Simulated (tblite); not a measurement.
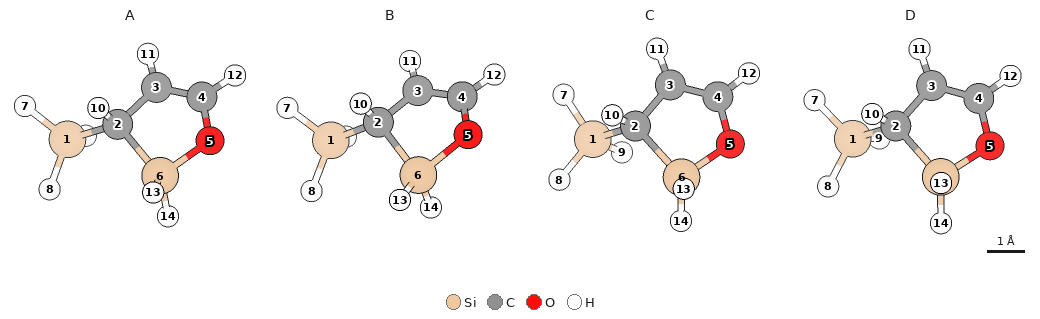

4 geometries from one relaxation of C$_{3}$H$_{8}$OSi$_{2}$, in shuffled order. Style: ball-and-stick. Shown at a tilt.

Computed with GFN2-xTB geometry optimisation, gas phase (tblite 0.8.0). 

Order the frames from highest to lowest energy.

B, A, D, C. They are steps 0, 20, 42, 102, at +61.8 kJ/mol, +10.5 kJ/mol, +2.10 kJ/mol relative to the last. The atom that moves furthest after the best rigid fit is H11 (0.88 Å). Largest moves by element: H 0.88 Å, O 0.79 Å, C 0.36 Å, Si 0.15 Å. Some distances before and after: O5–Si6 1.763 → 1.648 Å, Si1–C2 1.850 → 1.906 Å, C2–C3 1.455 → 1.499 Å, C2–Si6 1.875 → 1.914 Å. Among the angles between lasting bonds that change: C4–O5–Si6 104.3° → 112.1°, O5–C4–H12 120.2° → 114.2°, Si1–C2–C3 115.7° → 110.0°. Among other motions, torsion angles change about C2–Si6 by about 40°, O5–Si6 by about 35°, Si1–C2 by about 35°. After 102 geometry steps the energy has fallen by 61.8 kJ/mol. Cost: 1 s on 1 thread of Arm Neoverse N1, on a shared host.
